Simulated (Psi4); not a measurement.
# C2H3Cl2F (1,1-dichloro-1-fluoroethane): CCSD/6-31G(d) (spherical functions)

What is the energy change on altering one bond length of C2H3Cl2F (1,1-dichloro-1-fluoroethane) at CCSD/6-31G* (spherical functions)? 

The calculation is run with Psi4 1.11.

3 further runs of the same task are left out: 3 set aside as unsound or not needed.

## 1. Starting point

The species is C2H3Cl2F (8 atoms), meant as a singlet with charge 0. SMILES: `CC(F)(Cl)Cl`. The coordinates come from a PBE0-D4/def2-TZVP relaxation.

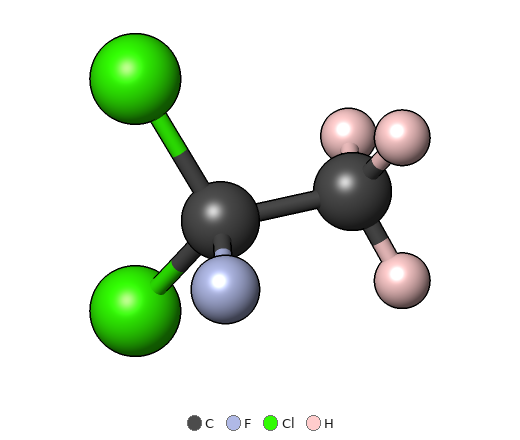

Viewed from a chosen angle; carbon dark grey, fluorine light blue, chlorine green, hydrogen pink.

## 2. The energy at CCSD/6-31G(d) (spherical functions)

Contents of run_ase.py:

```python
import numpy as np
from ase.calculators.psi4 import Psi4
from ase import Atoms

atoms = Atoms(['C', 'C', 'F', 'Cl', 'Cl', 'H', 'H', 'H'], positions=[
    [-0.133500, -0.505900, 0.646300],
    [0.199400, 0.391300, -0.511300],
    [1.523600, 0.643200, -0.537400],
    [-0.232400, -0.372700, -2.055900],
    [-0.641100, 1.950200, -0.373000],
    [0.163400, -0.011800, 1.572000],
    [0.414900, -1.442000, 0.535900],
    [-1.202100, -0.709300, 0.667600],
])
calc = Psi4(atoms=atoms, method='ccsd', basis='6-31G*', memory='1600MB', num_threads=1, charge=0, multiplicity=1, label='psi4-calc')
calc.psi4.set_options({'puream': True, 'e_convergence': 1e-09, 'd_convergence': 1e-08, 'scf_type': 'pk', 'num_frozen_docc': 13})
atoms.calc = calc

print(f'energy: {atoms.get_potential_energy():.6f} eV')
```

On the command line:

```bash
$ python run_ase.py
```

psi4-calc.dat:

```text
[...]
  Running in c1 symmetry.
[...]
  Nuclear repulsion =  300.005224811808034
[...]
  Multiplicity = 1
[...]
  Nalpha       = 29
  Nbeta        = 29
[...]
    Number of basis functions: 84
[...]
   @RHF iter   1: -1095.74649799849317   -2.63958e-01   5.62627e-03 ADIIS/DIIS
[...]
   @RHF iter  12: -1095.86793758208728    4.54747e-13   3.25885e-09 DIIS
[...]
    Orbital Energies [Eh]
    ---------------------
    Doubly Occupied:
       1A   -104.835331     2A   -104.835315     3A    -26.333167
       4A    -11.459302     5A    -11.258402     6A    -10.576026
       7A    -10.576007     8A     -8.044489     9A     -8.044480
      10A     -8.040908    11A     -8.040902    12A     -8.040867
      13A     -8.040862    14A     -1.659590    15A     -1.206977
      16A     -1.111202    17A     -1.032432    18A     -0.860426
      19A     -0.736588    20A     -0.735218    21A     -0.715838
      22A     -0.621086    23A     -0.590776    24A     -0.579472
      25A     -0.536316    26A     -0.495327    27A     -0.471287
      28A     -0.471019    29A     -0.451083
[...]
  @RHF Final Energy: -1095.86793758208728
   => Energetics <=
    Nuclear Repulsion Energy =            300.0052248118080342
    One-Electron Energy =               -2110.9449373208017278
    Two-Electron Energy =                 715.0717749269061869
    Total Energy =                      -1095.8679375820875066
[...]
 Multipole Moments:
 ------------------------------------------------------------------------------------
     Multipole            Electronic (a.u.)      Nuclear  (a.u.)        Total (a.u.)
 ------------------------------------------------------------------------------------
 L = 1.  Multiply by 2.5417464519 to convert [e a0] to [Debye]
 Dipole X            :          0.9818513           -1.2219839           -0.2401326
 Dipole Y            :          3.5739147           -4.0997213           -0.5258067
 Dipole Z            :         -4.6946905            5.3622794            0.6675888
 Magnitude           :                                                    0.8830692
[...]
      * MP2 total energy                      = -1096.557252539735600
[...]
      * CCSD total energy                     = -1096.599035465399993
```

The script printed:

```text
energy: -29839.979668 eV
```

Wall time 20 s (1 thread of Intel Xeon Platinum 8488C (Sapphire Rapids), shared host); peak memory 0.48 GiB.

## 3. The distorted shape, same level

Contents of input.json:

```json
{
  "schema_name": "qcschema_input",
  "schema_version": 1,
  "molecule": {
    "schema_name": "qcschema_molecule",
    "schema_version": 2,
    "symbols": ["C", "C", "F", "Cl", "Cl", "H", "H", "H"],
    "geometry": [1.65372957, -4.49114201, 0.90770538, 2.28281939, -2.79567973, -1.27984158, 4.78519473, -2.31965772, -1.32916344, 1.46683565, -4.23943049, -4.19871256, -1.21150342, 3.68534389, -0.70486784, 2.21478925, -3.55742833, 2.65702485, 2.69005537, -6.26011463, 0.69907961, -0.36563177, -4.8755123, 0.94795654],
    "molecular_charge": 0,
    "molecular_multiplicity": 1,
    "fix_symmetry": "c1",
    "fix_com": true,
    "fix_orientation": true
  },
  "driver": "energy",
  "model": {
    "method": "ccsd",
    "basis": "6-31G*"
  },
  "keywords": {
    "puream": true,
    "e_convergence": 1e-09,
    "d_convergence": 1e-08,
    "scf_type": "pk",
    "num_frozen_docc": 13
  }
}
```

On the command line:

```bash
$ psi4 --qcschema input.json -n 1 --memory 1600MB
```

stdout:

```text
[...]
  Running in c1 symmetry.
[...]
  Nuclear repulsion =  236.998639857873911
[...]
  Multiplicity = 1
[...]
  Nalpha       = 29
  Nbeta        = 29
[...]
    Number of basis functions: 84
[...]
   @RHF iter   1: -1095.43470415437446   -6.63004e-01   6.95880e-03 ADIIS/DIIS
[...]
   @RHF iter  18: -1095.66398828122396   -1.20508e-11   9.87619e-09 DIIS
[...]
    Orbital Energies [Eh]
    ---------------------
    Doubly Occupied:
       1A   -104.940584     2A   -104.703694     3A    -26.450683
       4A    -11.586510     5A    -11.338905     6A    -10.678804
       7A    -10.435586     8A     -8.147134     9A     -8.143441
      10A     -8.142979    11A     -7.903491    12A     -7.901609
      13A     -7.901606    14A     -1.758266    15A     -1.257750
      16A     -1.121790    17A     -0.948709    18A     -0.923370
      19A     -0.829195    20A     -0.808588    21A     -0.785318
      22A     -0.683671    23A     -0.660472    24A     -0.639496
      25A     -0.569675    26A     -0.560106    27A     -0.341402
      28A     -0.341323    29A     -0.305368
[...]
  @RHF Final Energy: -1095.66398828122396
   => Energetics <=
    Nuclear Repulsion Energy =            236.9986398578739113
    One-Electron Energy =               -1983.7062086341488794
    Two-Electron Energy =                 651.0435804950508327
    Total Energy =                      -1095.6639882812241922
[...]
 Multipole Moments:
 ------------------------------------------------------------------------------------
     Multipole            Electronic (a.u.)      Nuclear  (a.u.)        Total (a.u.)
 ------------------------------------------------------------------------------------
 L = 1.  Multiply by 2.5417464519 to convert [e a0] to [Debye]
 Dipole X            :        -73.8632728           75.5659071            1.7026343
 Dipole Y            :         84.0916338          -88.7103774           -4.6187436
 Dipole Z            :         93.3711613          -93.2520940            0.1190673
 Magnitude           :                                                    4.9240160
[...]
      * MP2 total energy                      = -1096.385732133844840
[...]
      * CCSD total energy                     = -1096.441276721316171
[...]
```

The result, in JSON:

```text
{
 "driver": "energy",
 "model": {
  "method": "ccsd",
  "basis": "6-31G*"
 },
 "success": true,
 "return_result": -1096.4412767213162,
 "properties": {
  "calcinfo_nbasis": 84,
  "calcinfo_nmo": 84,
  "calcinfo_nalpha": 29,
  "calcinfo_nbeta": 29,
  "calcinfo_natom": 8,
  "nuclear_repulsion_energy": 236.9986398578739,
  "return_energy": -1096.4412767213162,
  "scf_one_electron_energy": -1983.7062086341489,
  "scf_two_electron_energy": 651.0435804950508,
  "scf_dipole_moment": [1.7026343025708996, -4.618743625905495, 0.11906732457592284],
  "scf_total_energy": -1095.663988281224,
  "scf_iterations": 18,
  "mp2_same_spin_correlation_energy": -0.18517074274632161,
  "mp2_opposite_spin_correlation_energy": -0.5365731098763432,
  "mp2_singles_energy": -5.530745422632209e-27,
  "mp2_doubles_energy": -0.7217438526226648,
  "mp2_correlation_energy": -0.7217438526226648,
  "mp2_total_energy": -1096.3857321338448,
  "ccsd_same_spin_correlation_energy": -0.16903612435102355,
  "ccsd_opposite_spin_correlation_energy": -0.6082523157429036,
  "ccsd_singles_energy": 0.0,
  "ccsd_doubles_energy": -0.7772884400939272,
  "ccsd_correlation_energy": -0.7772884400939313,
  "ccsd_total_energy": -1096.4412767213162,
  "ccsd_iterations": 45
 }
}
```

It took 42 s on 1 thread of Intel Xeon Platinum 8488C (Sapphire Rapids), shared host; peak memory 0.47 GiB.

## 4. What came out

Level: CCSD/6-31G* (spherical functions), 13 core orbitals frozen.

| quantity | value |
| --- | --- |
| first shape: total energy | -1096.59904 Eh |
| first shape: HOMO energy (Hartree–Fock orbitals) | -12.27 eV |
| first shape: LUMO energy (Hartree–Fock orbitals) | 4.10 eV |
| first shape: HOMO–LUMO gap (Hartree–Fock orbitals) | 16.37 eV |
| first shape: correlation energy (13 core orbitals frozen) | -731.1 mEh |
| first shape: T1 diagnostic | 0.010 |
| distorted shape: total energy | -1096.44128 Eh |
| distorted shape: HOMO energy (Hartree–Fock orbitals) | -8.31 eV |
| distorted shape: LUMO energy (Hartree–Fock orbitals) | -3.47 eV |
| distorted shape: HOMO–LUMO gap (Hartree–Fock orbitals) | 4.84 eV |
| distorted shape: correlation energy (13 core orbitals frozen) | -777.3 mEh |
| distorted shape: T1 diagnostic | 0.095 |
| energy change with the C2–Cl5 bond stretched from 1.776 to 3.908 Å | 4.293 eV |

One bond (distorted shape) is far stretched, which a spin-restricted single reference describes badly; a broken-symmetry solution may lie lower. With the C2–Cl5 bond stretched from 1.776 to 3.908 Å the energy rises by 4.29 eV (414 kJ/mol). The first shape isn't relaxed at this level, so the change isn't measured from a minimum. A restricted reference can't describe the breaking bond well at this length. The T1 diagnostic (distorted shape) of 0.095 is above the customary mark for such species, so a single reference may not serve.
